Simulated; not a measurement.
# C2H6ClFSi2: nudged elastic band

System: C2H6ClFSi2.
Method: RKS PBE-D4/6-31G.

It belongs to a series of runs on one base structure; here: band between the two ends. Figures and captions count atoms from 1; the log counts them from 0 in places.

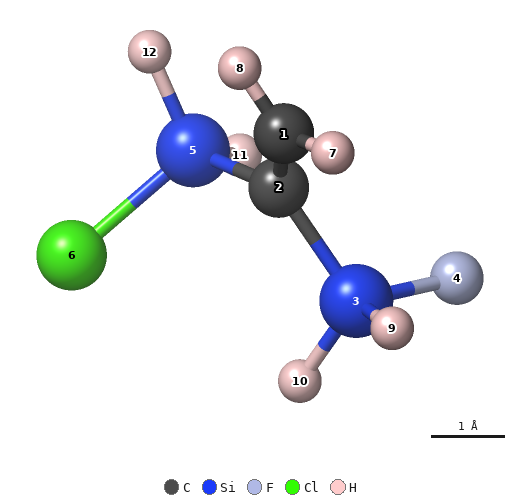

Fig. 1: The input geometry (ball-and-stick view, seen at a tilt; atoms are numbered from 1 in the order of the input).

## Input file
```yaml
crystal:
  periodic: [false, false, false]
  atoms:
    - { symbol: C, position_ang: [1.331357, -0.532635, -0.940425] }
    - { symbol: C, position_ang: [0.252801, -0.12205, -0.224679] }
    - { symbol: Si, position_ang: [-0.680064, -1.371615, 0.85938] }
    - { symbol: F, position_ang: [-2.1204, -1.894102, 0.074362] }
    - { symbol: Si, position_ang: [-0.293056, 1.693528, -0.28901] }
    - { symbol: Cl, position_ang: [0.177199, 2.63822, 1.650767] }
    - { symbol: H, position_ang: [1.67478, -1.576059, -0.927115] }
    - { symbol: H, position_ang: [1.921575, 0.149188, -1.567194] }
    - { symbol: H, position_ang: [0.204969, -2.587007, 1.040977] }
    - { symbol: H, position_ang: [-1.094477, -0.73427, 2.163441] }
    - { symbol: H, position_ang: [-1.783468, 1.84252, -0.45891] }
    - { symbol: H, position_ang: [0.485584, 2.439182, -1.347494] }
basis:
  gaussian: { orbitals: "6-31G" }
hamiltonian:
  xc: pbe
  dispersion: d4
neb:
  order_check: false
  images: 5
  f_tol: 0.05
  max_iterations: 45
  initial_path: idpp
  final_atoms:
    - { symbol: C, position_ang: [1.3563858, -0.53282722, -0.91229874] }
    - { symbol: C, position_ang: [0.26624552, -0.117726, -0.21632459] }
    - { symbol: Si, position_ang: [-0.73142446, -1.37760185, 0.80032177] }
    - { symbol: F, position_ang: [-0.20733931, -1.45584693, 2.43518375] }
    - { symbol: Si, position_ang: [-0.28647399, 1.69364921, -0.3260288] }
    - { symbol: Cl, position_ang: [-0.20804217, 2.62589283, 1.66680068] }
    - { symbol: H, position_ang: [1.68730922, -1.58046131, -0.90498241] }
    - { symbol: H, position_ang: [1.96751339, 0.1482905, -1.51974906] }
    - { symbol: H, position_ang: [-2.19173063, -0.98719778, 0.80978448] }
    - { symbol: H, position_ang: [-0.4929409, -2.74866402, 0.20012719] }
    - { symbol: H, position_ang: [-1.72637177, 1.81237885, -0.76457995] }
    - { symbol: H, position_ang: [0.6436693, 2.46501374, -1.23415431] }
```

Hardware: 1 thread of Arm Neoverse V2, 24 GiB of memory available, shared host.

Run as:
```bash
dft run input.yaml --threads 1 --pin off --max-ram 2048MiB --backend cpu --events-out ev --progress --plain --runs-dir out
```

## Output
```
Engine: dft, aarch64-unknown-linux-gnu
Functional definition: PBE
  parameter kappa = 0.804
  parameter beta = 0.06672455060314922
  exchange = pbe_x(kappa = kappa, mu = beta*pi^2/3)
  correlation = pbe_c(beta = beta)
1015 factors; integrals over basis functions are off by at most 2.0e-4 eV
mean field evaluation 1: about -33138.2038 eV, gradient 5.3e1 eV
mean field evaluation 2: about -33123.3824 eV, gradient 9.6e1 eV
mean field evaluation 4: about -33144.6685 eV, gradient 7.9e0 eV
mean field evaluation 8: about -33144.7967 eV, gradient 3.1e-1 eV
mean field evaluation 16: about -33144.7970 eV, gradient 1.5e-5 eV
mean field -33144.79697901 eV, -1218.0488226281 hartree, gradient 1.5e-5 eV, S^2 0.000000; 0 other end points of the search recorded, 0 dependent functions left out
the calculation of the forces begins
reference -33144.79702081 eV, -1218.0488241644 hartree; 36, 36 occupied and 42, 42 virtual orbitals, 1015 factors
1015 factors; integrals over basis functions are off by at most 2.0e-4 eV
mean field evaluation 32: about -33144.7562 eV, gradient 1.7e-5 eV
mean field -33144.75622674 eV, -1218.0473250102 hartree, gradient 1.7e-5 eV, S^2 0.000000; 0 other end points of the search recorded, 0 dependent functions left out
[... from here on the field's lines of each further geometry are left out, up to the last ...]
NEB iter   1: max|band force component| = 9.531e-1 eV/Å  barrier→ = 0.3238 eV  barrier← = 0.2842 eV  Δτ_max = 0.2000 Å  (181 SCF iters)
NEB iter   2: max|band force component| = 3.338e-1 eV/Å  barrier→ = 0.1325 eV  barrier← = 0.0929 eV  CI = image 3  Δτ_max = 0.1987 Å  (144 SCF iters)
NEB iter   3: max|band force component| = 6.002e-1 eV/Å  barrier→ = 0.1615 eV  barrier← = 0.1219 eV  CI = image 4  Δτ_max = 0.0991 Å  (143 SCF iters)
NEB iter   4: max|band force component| = 2.202e-1 eV/Å  barrier→ = 0.0942 eV  barrier← = 0.0546 eV  CI = image 4  Δτ_max = 0.0421 Å  (135 SCF iters)
NEB iter   5: max|band force component| = 1.209e-1 eV/Å  barrier→ = 0.0886 eV  barrier← = 0.0490 eV  CI = image 4  Δτ_max = 0.0999 Å  (139 SCF iters)
NEB iter   6: max|band force component| = 1.152e-1 eV/Å  barrier→ = 0.0804 eV  barrier← = 0.0408 eV  CI = image 4  Δτ_max = 0.0709 Å  (137 SCF iters)
NEB iter   7: max|band force component| = 9.040e-2 eV/Å  barrier→ = 0.0751 eV  barrier← = 0.0355 eV  CI = image 4  Δτ_max = 0.1001 Å  (140 SCF iters)
NEB iter   8: max|band force component| = 8.743e-2 eV/Å  barrier→ = 0.0702 eV  barrier← = 0.0306 eV  CI = image 4  Δτ_max = 0.1001 Å  (133 SCF iters)
NEB iter   9: max|band force component| = 7.293e-2 eV/Å  barrier→ = 0.0685 eV  barrier← = 0.0290 eV  CI = image 4  Δτ_max = 0.0645 Å  (139 SCF iters)
NEB iter  10: max|band force component| = 7.805e-2 eV/Å  barrier→ = 0.0677 eV  barrier← = 0.0281 eV  CI = image 4  Δτ_max = 0.0322 Å  (138 SCF iters)
NEB iter  11: max|band force component| = 6.120e-2 eV/Å  barrier→ = 0.0679 eV  barrier← = 0.0283 eV  CI = image 4  Δτ_max = 0.0169 Å  (139 SCF iters)
the calculation of the forces begins
reference -33144.74035825 eV, -1218.0467418539 hartree; 36, 36 occupied and 42, 42 virtual orbitals, 1015 factors
1015 factors; integrals over basis functions are off by at most 2.1e-4 eV
mean field evaluation 576: about -33144.7249 eV, gradient 4.2e-4 eV
mean field -33144.72494970 eV, -1218.0461756000 hartree, gradient 2.1e-5 eV, S^2 0.000000; 1 other end points of the search recorded, 0 dependent functions left out
the calculation of the forces begins
reference -33144.72499213 eV, -1218.0461771591 hartree; 36, 36 occupied and 42, 42 virtual orbitals, 1015 factors
NEB iter  12: max|band force component| = 4.285e-2 eV/Å  barrier→ = 0.0679 eV  barrier← = 0.0283 eV  CI = image 4  Δτ_max = 0.0000 Å  (250 SCF iters)
```

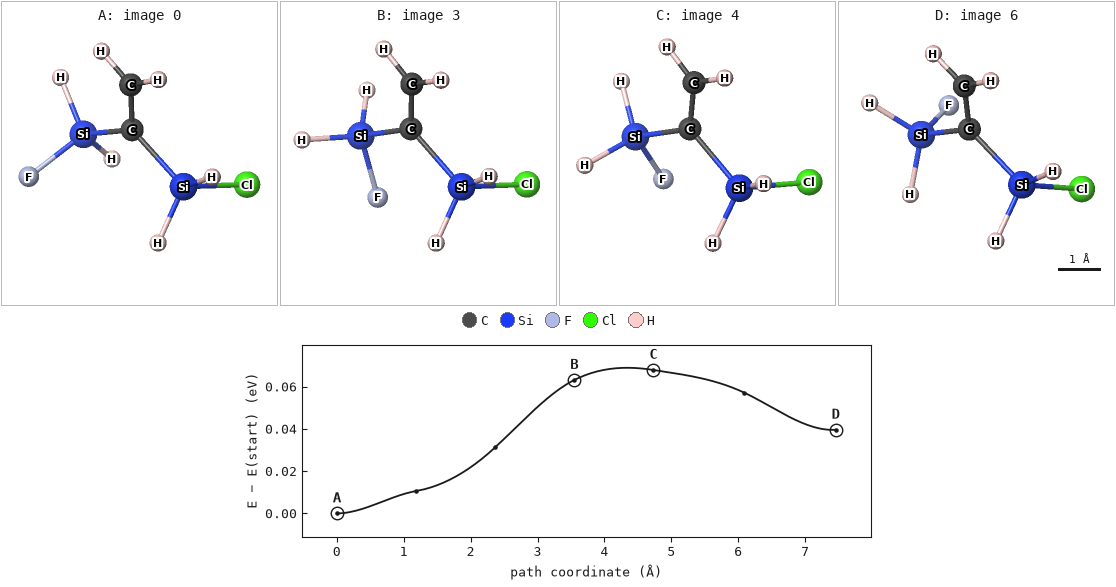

Fig. 2: Images of the last band (counted from 0; ball-and-stick, seen at a tilt) above the energy along the path; the line is a cubic interpolation that uses the forces. The highest image is number 4, 0.068 eV above the start and 0.028 eV above the end (the climbing image); the end lies 0.040 eV above the start. The path is 7.45 Å long. The band converged in 12 iterations.

```
Total energy: -33145.06522965 eV, -1218.0586806576 hartree
Atom 0 at     1.738597     0.082286     0.119084 Å, force     0.029761     0.009516    -0.011120 eV/Å
Atom 1 at     0.394389    -0.051705     0.003714 Å, force    -0.032669     0.010030    -0.013252 eV/Å
Atom 2 at    -0.557652    -1.414358     0.920087 Å, force    -0.001914     0.001751     0.006656 eV/Å
Atom 3 at    -2.125703    -0.776735     1.225810 Å, force     0.010248    -0.006411     0.002119 eV/Å
Atom 4 at    -0.591426     1.148855    -1.097191 Å, force     0.008575    -0.007262     0.002444 eV/Å
Atom 5 at    -1.381859     2.812125     0.107482 Å, force    -0.001797     0.002685     0.001494 eV/Å
Atom 6 at     2.346434    -0.566838     0.764319 Å, force    -0.009875    -0.005163     0.007214 eV/Å
Atom 7 at     2.301762     0.850790    -0.427344 Å, force    -0.005133    -0.003392     0.006474 eV/Å
Atom 8 at    -0.746117    -2.641829     0.052849 Å, force    -0.001472    -0.000421    -0.000805 eV/Å
Atom 9 at     0.130349    -1.759511     2.223579 Å, force     0.000754    -0.000296    -0.001904 eV/Å
Atom 10 at    -1.774940     0.484791    -1.751493 Å, force     0.002953     0.001801     0.000771 eV/Å
Atom 11 at     0.342965     1.777028    -2.106797 Å, force     0.000570    -0.002839    -0.000090 eV/Å
Dipole moment:     0.788719    -0.594488    -0.297613 e Å
this run last wrote the band of iteration 12 to [file]
```

## The last band as extended XYZ (Å, eV, eV/Å)
```
12
Properties=species:S:1:pos:R:3:forces:R:3 image=0 energy=-33145.13310
C     1.3314   -0.5326   -0.9404    0.0005   0.0028   0.0010
C     0.2528   -0.1221   -0.2247    0.0080  -0.0004  -0.0029
Si   -0.6801   -1.3716    0.8594   -0.0042  -0.0026   0.0046
F    -2.1204   -1.8941    0.0744   -0.0030  -0.0022   0.0013
Si   -0.2931    1.6935   -0.2890   -0.0026   0.0031   0.0001
Cl    0.1772    2.6382    1.6508    0.0002   0.0004  -0.0006
H     1.6748   -1.5761   -0.9271    0.0014   0.0005  -0.0013
H     1.9216    0.1492   -1.5672    0.0011  -0.0019  -0.0018
H     0.2050   -2.5870    1.0410   -0.0004   0.0001  -0.0008
H    -1.0945   -0.7343    2.1634   -0.0011  -0.0005  -0.0004
H    -1.7835    1.8425   -0.4589   -0.0002   0.0006   0.0002
H     0.4856    2.4392   -1.3475    0.0002   0.0002   0.0006
12
Properties=species:S:1:pos:R:3:forces:R:3 image=1 energy=-33145.12253
C     1.4735   -0.4847   -0.7858    0.0424  -0.0161  -0.0112
C     0.3101   -0.1213   -0.1896   -0.0165   0.0320  -0.0024
Si   -0.5955   -1.3432    0.9461   -0.0006  -0.0096   0.0094
F    -2.2014   -1.5365    0.3605    0.0018  -0.0016  -0.0006
Si   -0.4116    1.6086   -0.4936   -0.0022  -0.0062   0.0071
Cl   -0.6288    2.6027    1.4656    0.0054  -0.0023  -0.0058
H     1.9034   -1.4888   -0.6648   -0.0155   0.0021   0.0041
H     2.0562    0.1986   -1.4184   -0.0172   0.0021   0.0052
H     0.1240   -2.6741    0.8669    0.0038   0.0031   0.0003
H    -0.6992   -0.8222    2.3593   -0.0041  -0.0032  -0.0054
H    -1.7971    1.5741   -1.0849    0.0018   0.0011  -0.0013
H     0.5432    2.4318   -1.3272    0.0008  -0.0015   0.0006
12
Properties=species:S:1:pos:R:3:forces:R:3 image=2 energy=-33145.10185
C     1.6484   -0.3425   -0.5145   -0.0046   0.0008   0.0026
C     0.3669   -0.1208   -0.1298    0.0078  -0.0049   0.0003
Si   -0.5807   -1.3520    0.9637    0.0050   0.0037   0.0052
F    -2.2411   -1.1045    0.5844   -0.0058  -0.0068  -0.0126
Si   -0.5255    1.4587   -0.6964   -0.0028  -0.0009   0.0006
Cl   -0.9988    2.6633    1.0900    0.0000  -0.0035   0.0049
H     2.1986   -1.2540   -0.2429   -0.0037  -0.0040  -0.0110
H     2.2139    0.3795   -1.1183   -0.0008  -0.0053  -0.0076
H    -0.1881   -2.7688    0.5992    0.0116  -0.0004   0.0103
H    -0.3989   -1.0890    2.4408   -0.0106   0.0114   0.0005
H    -1.8365    1.2024   -1.3893    0.0020   0.0038   0.0010
H     0.4187    2.2725   -1.5528    0.0019   0.0061   0.0059
12
Properties=species:S:1:pos:R:3:forces:R:3 image=3 energy=-33145.06995
C     1.7381   -0.1449   -0.2031   -0.0064   0.0028   0.0041
C     0.3902   -0.1007   -0.0606    0.0140  -0.0098   0.0059
Si   -0.5776   -1.3885    0.9498    0.0043   0.0001  -0.0014
F    -2.2137   -0.8604    0.8696   -0.0053   0.0021  -0.0076
Si   -0.5847    1.3048   -0.8959   -0.0022  -0.0055  -0.0032
Cl   -1.2134    2.7733    0.6211   -0.0021  -0.0016   0.0014
H     2.3614   -0.9259    0.2543    0.0008  -0.0006  -0.0095
H     2.2902    0.6053   -0.7845    0.0002  -0.0031  -0.0045
H    -0.4989   -2.7617    0.3149    0.0061  -0.0016   0.0053
H    -0.1383   -1.4329    2.3967   -0.0086   0.0053   0.0035
H    -1.8326    0.8427   -1.5988    0.0003   0.0067   0.0047
H     0.3562    2.0338   -1.8295   -0.0009   0.0053   0.0012
12
Properties=species:S:1:pos:R:3:forces:R:3 image=4 energy=-33145.06519
C     1.7386    0.0823    0.1191    0.0298   0.0095  -0.0111
C     0.3944   -0.0517    0.0037   -0.0327   0.0100  -0.0133
Si   -0.5577   -1.4144    0.9201   -0.0019   0.0018   0.0067
F    -2.1257   -0.7767    1.2258    0.0102  -0.0064   0.0021
Si   -0.5914    1.1489   -1.0972    0.0086  -0.0073   0.0024
Cl   -1.3819    2.8121    0.1075   -0.0018   0.0027   0.0015
H     2.3464   -0.5668    0.7643   -0.0099  -0.0052   0.0072
H     2.3018    0.8508   -0.4273   -0.0051  -0.0034   0.0065
H    -0.7461   -2.6418    0.0528   -0.0015  -0.0004  -0.0008
H     0.1303   -1.7595    2.2236    0.0008  -0.0003  -0.0019
H    -1.7749    0.4848   -1.7515    0.0030   0.0018   0.0008
H     0.3430    1.7770   -2.1068    0.0006  -0.0028  -0.0001
12
Properties=species:S:1:pos:R:3:forces:R:3 image=5 energy=-33145.07598
C     1.6450    0.2760    0.3582    0.0203  -0.0262  -0.0201
C     0.3465    0.0187    0.0541    0.0068   0.0275  -0.0085
Si   -0.5576   -1.3760    0.9713    0.0004  -0.0117   0.0132
F    -1.9020   -0.7837    1.8589    0.0014   0.0042   0.0070
Si   -0.5116    1.0048   -1.3246   -0.0047   0.0115   0.0133
Cl   -1.7644    2.5966   -0.4606    0.0044  -0.0118  -0.0118
H     2.1803   -0.2722    1.1457   -0.0138   0.0054   0.0132
H     2.2391    1.0336   -0.1705   -0.0150   0.0062   0.0088
H    -1.1039   -2.3778   -0.0232   -0.0062   0.0024  -0.0023
H     0.4218   -2.0006    1.9438    0.0049  -0.0046  -0.0092
H    -1.4406    0.1345   -2.1342   -0.0004  -0.0037  -0.0030
H     0.5243    1.6910   -2.1848    0.0018   0.0007  -0.0007
12
Properties=species:S:1:pos:R:3:forces:R:3 image=6 energy=-33145.09351
C     1.4613   -0.4833   -0.7672    0.0069   0.0035   0.0062
C     0.2905   -0.1130   -0.1866    0.0068  -0.0089  -0.0038
Si   -0.6384   -1.3495    0.9199   -0.0014   0.0016   0.0050
F    -0.2191   -1.1815    2.5781   -0.0022  -0.0031  -0.0010
Si   -0.4363    1.6023   -0.5449   -0.0090   0.0095   0.0005
Cl   -0.5867    2.7601    1.3215    0.0029  -0.0058  -0.0087
H     1.8966   -1.4805   -0.6151   -0.0050   0.0005  -0.0048
H     2.0386    0.1864   -1.4189   -0.0035  -0.0012   0.0009
H    -2.1284   -1.1230    0.8031    0.0041   0.0001  -0.0007
H    -0.2213   -2.7459    0.5042   -0.0004   0.0027   0.0021
H    -1.8484    1.5113   -1.0717    0.0021   0.0010  -0.0001
H     0.4683    2.3615   -1.4883   -0.0013   0.0001   0.0045
```

## Summary

| quantity | value |
| --- | --- |
| outcome | converged |
| highest image above the start | 0.068 eV |
| highest image above the end | 0.028 eV |
| wall time | 4.9 min |
| peak memory | 0.14 GiB |

## Remarks

Whether the highest image is a saddle point, and of what order, was not checked.
